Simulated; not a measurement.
# Electron bands of honeycomb AlP monolayer in an electric field

Honeycomb AlP monolayer; a = 3.927 Å in the plane. Calculated with the PBE functional (a plane-wave cutoff of 420 eV and 12 × 12 × 1 k-points). The field stands at right angles to the layer. Each panel has its zero at its own valence-band top.

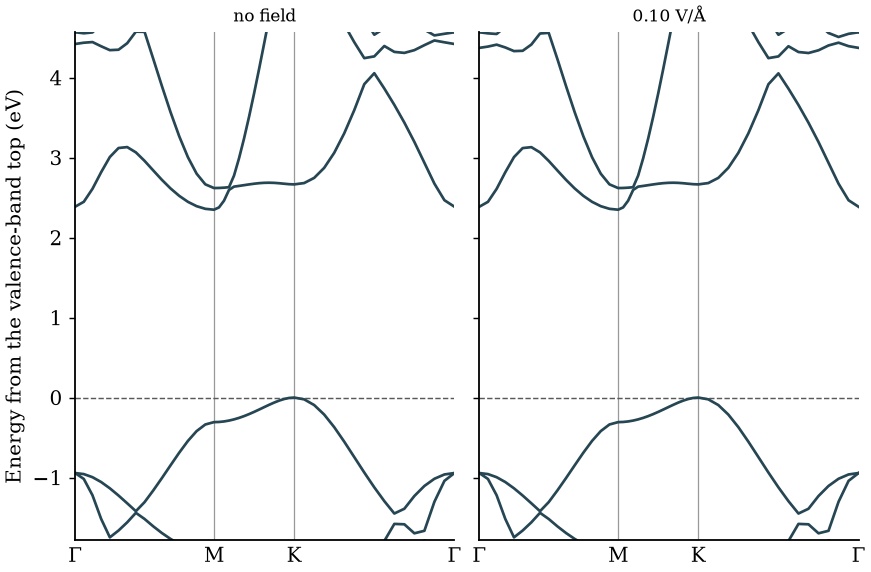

| field | gap on the path (eV) | smallest vertical gap (eV) | valence top | conduction bottom |
| --- | --- | --- | --- | --- |
| no field | 2.35 | 2.66 | K | M |
| 0.10 V/Å | 2.35 | 2.66 | K | M |

The gap on this path changes by less than 0.01 eV. Gaps from PBE tend to fall short of measured ones, often by a third or more.

Run times and hardware (PBE-D3(BJ), AlP, 2 atoms, k-mesh 12×12×1, cutoff 420 eV), all on 2 threads of Arm Neoverse V1, shared host:

| run | wall time |
| --- | --- |
| SCF, bands and DOS | 5.5 s |
| SCF and bands | 5.1 s |
